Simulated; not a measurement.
**Quasiparticle gap of Cd4TeSe3 (ordered model alloy, started on the CdTe lattice) (Amm2)**

Wanted: the gap of Cd4TeSe3 (ordered model alloy, started on the CdTe lattice) (Amm2) with a many-body correction, and the time that it takes.

Main program and level: unnamed code; LDA, then G0W0 on it, plane waves, PAW.

## (1) Set-up

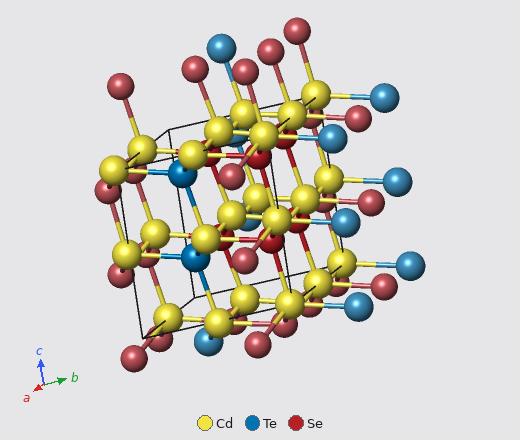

The cell as given, slightly off an axis (cadmium yellow, tellurium blue, selenium red). Some periodic images of atoms are drawn too.

The structure was relaxed with LDA. The runs that relaxed it are not among those shown. Spin-orbit coupling is left out unless a step names it.

The logs state that the PAW files were generated under PBE.

## (2) Bands along the symmetry lines

Levels along a band path and on the mesh show where this functional puts the band edges.

This step: DFT, LDA, plane waves, PAW; PAW set soft_1.

The input, input.yaml:

```yaml
crystal:
  lattice:
    - [-0.0005829558, 6.1043787908, -6.1118225616]
    - [6.1118225616, 6.1043787908, 0.0005829558]
    - [6.1112396058, 0.0, -6.1112396058]
  atoms:
    - { symbol: Cd, position: [0.0053083752, -0.0141643052, 0.004427965] }
    - { symbol: Cd, position: [0.0103522781, 0.5103522781, -0.0103522781] }
    - { symbol: Cd, position: [0.4858356948, 0.5053083752, 0.004427965] }
    - { symbol: Cd, position: [0.4986772361, -0.0013227639, 0.0013227639] }
    - { symbol: Cd, position: [0.0103522781, 0.5103522781, 0.4896477219] }
    - { symbol: Cd, position: [0.0053083752, -0.0141643052, 0.504427965] }
    - { symbol: Cd, position: [0.4986772361, -0.0013227639, 0.5013227639] }
    - { symbol: Cd, position: [0.4858356948, 0.5053083752, 0.504427965] }
    - { symbol: Te, position: [0.8742399268, 0.3742399268, 0.8757600732] }
    - { symbol: Se, position: [0.8724662471, 0.8776548558, 0.8749394486] }
    - { symbol: Se, position: [0.3754653861, 0.8754653861, 0.8745346139] }
    - { symbol: Se, position: [0.3776548558, 0.3724662471, 0.8749394486] }
    - { symbol: Se, position: [0.8724662471, 0.8776548558, 0.3749394486] }
    - { symbol: Te, position: [0.8742399268, 0.3742399268, 0.3757600732] }
    - { symbol: Se, position: [0.3776548558, 0.3724662471, 0.3749394486] }
    - { symbol: Se, position: [0.3754653861, 0.8754653861, 0.3745346139] }
kpoints:
  mp_grid: { grid: [4, 4, 4] }
  band_path:
    path:
      - [[0.0, 0.0, 0.0], [0.5, 0.0, 0.0]]
      - [[0.0, 0.5, 0.0], [0.0, 0.0, 0.0], [0.0, 0.0, 0.5]]
      - [[0.5, 0.5, 0.5], [0.0, 0.0, 0.0]]
    npoints: 10
hamiltonian:
  xc: lda
  pseudopotentials: { kind: paw, paw: { folder: soft_1 }, xc_functional: pbe }
scf:
  occupations: { method: fermi_dirac, width: 0.02 }
  n_extra_bands: 9
output:
  eigenvalues: true
  write_density: true
  write_potential: true
  elf: true
  volumetric_format: npy
```

Started as:

```console
dft run input.yaml --threads 4 --pin off --max-ram 17510MiB --backend cpu --events-out ev --progress --plain --runs-dir out
```

Numbers of over 12 decimals in the logs are rounded to 6 here.

The program printed:

```text
scf.n_extra_bands = 9 over 144 filled bands (N_el = 288.0): the run solves 153 bands
Engine: dft, aarch64-unknown-linux-gnu
Pseudopotentials: kind: paw
Pseudopotential: Cd, paw, valence charge 20, recommended cutoff 420 eV (normal), soft_1/Cd.paw
Pseudopotential: Te, paw, valence charge 16, recommended cutoff 420 eV (normal), soft_1/Te.paw
Pseudopotential: Se, paw, valence charge 16, recommended cutoff 420 eV (normal), soft_1/Se.paw
Functional definition: SPW92
  exchange = slater_x
  correlation = pw_c
Crystal: 16 atoms, lattice volume = 456.051 Å³
Basis set: ecut = 420 eV, 8873 PW (Γ)
Bands: 153, of which v1, the nominal top of the filled ones, is band 144 counted from 1 (143 counted from 0)
Symmetry: 8 space group operations
Space group: Amm2 (ITA 38), of the structure as read, at distance tolerance 7.7e-5 Å
k-points: 18 of 64 (time reversal used)
Non-local potential: Cd, projectors of the file, l = 0: 3, l = 1: 2, l = 2: 2, l = 3: 1
Non-local potential: Te, projectors of the file, l = 0: 2, l = 1: 2, l = 2: 2, l = 3: 1
Non-local potential: Se, projectors of the file, l = 0: 2, l = 1: 2, l = 2: 3, l = 3: 1
PAW form: soft (Blöchl's): semilocal exchange-correlation on the pseudo side does not see the compensation charge
PAW frozen core: Cd, regenerated for the run's functional, and the local potential with it (the file was generated under x = pbe(κ = 0.804, μ = 0.219515), c = pbe(β = 0.066725))
PAW frozen core: Te, regenerated for the run's functional, and the local potential with it (the file was generated under x = pbe(κ = 0.804, μ = 0.219515), c = pbe(β = 0.066725))
PAW frozen core: Se, regenerated for the run's functional, and the local potential with it (the file was generated under x = pbe(κ = 0.804, μ = 0.219515), c = pbe(β = 0.066725))
PAW one-centre angular grid: Cd, 590 points (default); XC on 64 Gauss nodes
PAW one-centre angular grid: Te, 590 points (default); XC on 64 Gauss nodes
PAW one-centre angular grid: Se, 590 points (default); XC on 64 Gauss nodes
Initial density: superposition of atomic densities (chi_scale 0.1, normalization cell, long waves kept (reshape's long-wave potential 0.09 eV rms))
Initial wavefunctions: pseudopotential atomic-orbital guess
Functional: x = slater, c = lda
SCF iter   1: F=—  HF=-110909.947064 eV  |F-HF|=—  |Δ(HF+E_count)|=         —  Δρ=4.29e-2  dr2=1.23e1  ethr=3.10e-3  ⟨swp⟩=6.1  Hψ=10427  notcnv=0
preconditioner: auto → Resta (q_TF=auto, 2.527 Å⁻¹)  ε∞=5.1  [insulator: Δε(μ)=0.115 eV  Ē_g=10.271 eV  σ=0.020 eV  W_gap=0.89  n_scr=136 (ndim 8)  ℏωp=20.9 eV  f_vac=0.150  D(μ)=0.18/eV (n_scr^D=0)  ε∞_Penn≈5.1]
SCF iter   2: F=—  HF=-110906.296608 eV  |F-HF|=—  |Δ(HF+E_count)|=    3.65e0  Δρ=1.77e-2  dr2=2.04e0  ethr=3.10e-3  ⟨swp⟩=3.0  Hψ=4821  notcnv=0  defer=49
SCF iter   3: F=—  HF=-110905.573421 eV  |F-HF|=—  |Δ(HF+E_count)|=   7.23e-1  Δρ=6.68e-3  dr2=2.79e-1  ethr=7.07e-4  ⟨swp⟩=3.2  Hψ=6549  notcnv=0  defer=49
SCF iter   4: F=—  HF=-110905.485122 eV  |F-HF|=—  |Δ(HF+E_count)|=   8.83e-2  Δρ=1.62e-3  dr2=2.94e-2  ethr=9.69e-5  ⟨swp⟩=3.5  Hψ=5762  notcnv=0  defer=50
SCF iter   5: F=—  HF=-110905.478799 eV  |F-HF|=—  |Δ(HF+E_count)|=   6.32e-3  Δρ=6.82e-4  dr2=4.11e-3  ethr=1.02e-5  ⟨swp⟩=2.5  Hψ=5156  notcnv=0  defer=52
SCF iter   6: F=—  HF=-110905.477688 eV  |F-HF|=—  |Δ(HF+E_count)|=   1.11e-3  Δρ=2.98e-4  dr2=7.05e-4  ethr=1.43e-6  ⟨swp⟩=2.0  Hψ=4826  notcnv=0  defer=52
SCF iter   7: F=—  HF=-110905.477629 eV  |F-HF|=—  |Δ(HF+E_count)|=   5.91e-5  Δρ=6.14e-5  dr2=2.42e-5  ethr=2.45e-7  ⟨swp⟩=2.6  Hψ=4356  notcnv=0  defer=52
SCF iter   8: F=—  HF=-110905.477986 eV  |F-HF|=—  |Δ(HF+E_count)|=   3.57e-4  Δρ=1.95e-5  dr2=2.40e-6  ethr=8.39e-9  ⟨swp⟩=2.1  Hψ=5099  notcnv=0  defer=52
SCF iter   9: F=—  HF=-110905.477986 eV  |F-HF|=—  |Δ(HF+E_count)|=   1.13e-7  Δρ=9.71e-6  dr2=4.85e-7  ethr=8.34e-10  ⟨swp⟩=2.0  Hψ=5294  notcnv=0  defer=52
SCF iter  10: F=-110905.477986 eV  HF=-110905.477986 eV  |F-HF|=2.40e-8  |Δ(HF+E_count)|=   7.17e-8  Δρ=3.36e-6  dr2=7.41e-8  ethr=3.47e-11  ⟨swp⟩=9.9  Hψ=11854  notcnv=0
SCF 1 converged in 10 iterations: F = -110905.477986 eV  dr2 = 7.41e-8
  greatest PAW one-centre occupation: 1.001 electrons in one spin orbital (limit 2), on the Cd atom at site 4 (counted from 0), in its partial waves of l = 0
NSCF: frozen V_eff on 43 k-points
SCF converged after 10 iterations
Free energy (F): -110905.477986 eV
Harris-Foulkes:  -110905.477986 eV  (|F-HF|=2.40e-8)
Internal energy: -110905.477819 eV  (E = F + TS)
E sigma→0 (E₀):  -110905.477902 eV
Entropy (-TS):   -0.000167 eV (-0.010 meV/atom)
Fermi energy:    7.821128 eV
--- Per-component energies (eV) ---
  E_band       = -6932.651448
  E_kinetic    = 4548.445385
  E_local      = -50931.783117  (includes V_loc(G=0)·N_el)
  E_nonlocal   = -940.269724
  E_hartree    = 24573.456526
  E_xc         = -1999.911050
  E_vxc        = -2320.301527  (∫ρ·V_xc dr)
  E_paw        = -53020.459473  (= ΣΔE_a)
  E_vpaw       = -6435.679107  (= ΣTr[D̂ρ^β])
  E_aug_tail   = 0.000421  (compensation charges beyond the density's cutoff)
  E_ewald      = -33155.750787
  E_core_change = 20.793999  (= ΣΔE_core)
  E_smearing   = -0.000167  (= −TS)
  E_closure    = 0.000000  (closes the sum)
  Σ components = -110905.477986   (vs F -110905.477986, Δ=0.00e0)
--- Band table (eV; the first three rows and the last of 18) ---
  k-point 0: bands = [... 140 lower, 6.9893, 7.5892, 7.6216, 7.7509, 7.8911, 9.4061, 9.4344, 9.7283, ... 5 higher]
  k-point 1: bands = [... 140 lower, 6.9008, 6.9760, 7.4507, 7.5067, 8.9208, 9.5964, 10.1422, 10.2537, ... 5 higher]
  k-point 2: bands = [... 140 lower, 7.1652, 7.1652, 7.1782, 7.1782, 9.5574, 9.5574, 10.8227, 10.8227, ... 5 higher]
  k-point 17: bands = [... 140 lower, 6.5062, 6.6237, 6.9298, 7.2207, 10.4977, 10.6273, 10.8923, 10.9239, ... 5 higher]
```

It took 2 min on 4 threads of Arm Neoverse V1, shared host; peak memory 3.1 GiB; 7.7 min of CPU time.

This step gave:

```yaml
filled_bands: 144
gap: 0.1402 eV
valence_top_at: Γ
conduction_bottom_at: Γ
least_direct_gap: 0.1402 eV
```

Over mesh and path the gap is 0.140 eV, in a supercell, where edges may be folded.

Electronic bands along the path, in eV, zero at the top of the highest nominally filled band:

```csv
point,band 141,band 142,band 143,band 144,band 145,band 146,band 147,band 148
Γ,-0.76,-0.16,-0.13,0.00,0.14,1.66,1.68,1.98
X,-0.87,-0.87,-0.42,-0.25,1.64,2.04,3.03,3.04
jump to Y,-0.87,-0.87,-0.42,-0.25,1.64,2.04,3.03,3.04
Γ,-0.76,-0.16,-0.13,0.00,0.14,1.66,1.68,1.98
Z,-0.59,-0.59,-0.57,-0.57,1.81,1.81,3.07,3.07
jump to R,-0.59,-0.59,-0.57,-0.57,1.81,1.81,3.07,3.07
Γ,-0.76,-0.16,-0.13,0.00,0.14,1.66,1.68,1.98
```

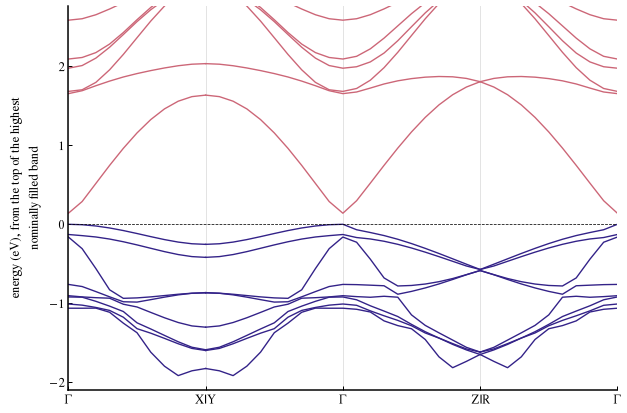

Electronic bands along the path; lines of filled and empty bands in two colours.

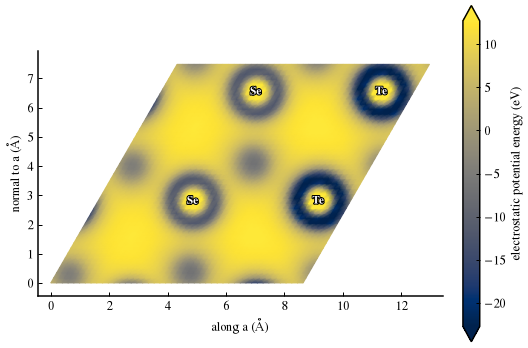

Electrostatic potential energy in the ac plane at fractional y = 0.372, with atoms of Te and Se within 0.2 Å of it. With pseudopotentials it is smooth inside the atoms' cores, unlike the true potential.

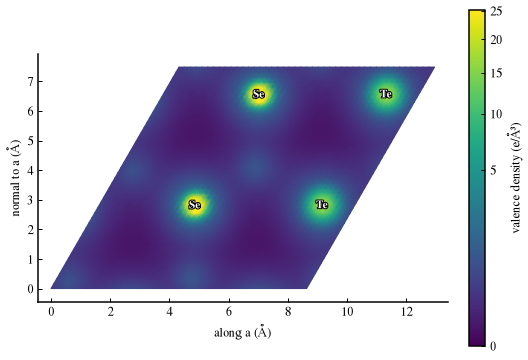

Valence density in the ac plane at fractional y = 0.372, with atoms of Te and Se within 0.2 Å of it. It is the smooth field of the valence electrons, not physical close to the nuclei. The colour scale is stretched toward low values.

[end of part 1 of 2]

[Paths, hosts, dates, memory and timing lines, banners, echoed tables and standing remarks are left out of the program output.]

[Logs are printed without paths, hosts, clocks, repeated set-up lines and the standing remarks that a program may print on its own settings, such as how far it seeks lower states.]

[Runs of the session that timed out or met a known fault of the program may be left out.]

[Cells called generated may have been cut or substituted from an entry of the Crystallography Open Database or the Materials Project.]

[Hosts, paths, dates, database ids (printed as entryN), source tags and the programs' standing remarks are cut or masked in the printed files.]

[Where an RPA ε∞ is given, it is that of the G0W0 mesh and is not shown converged in it. Names of k-points follow the symmetry that the program found, which can be lower than the space group named. Band edges on a path are those of the sampled points; other points can move an edge, and change direct to indirect where valleys lie close.]

[Hybrid gaps are those of their k-mesh and are not shown converged in it.]
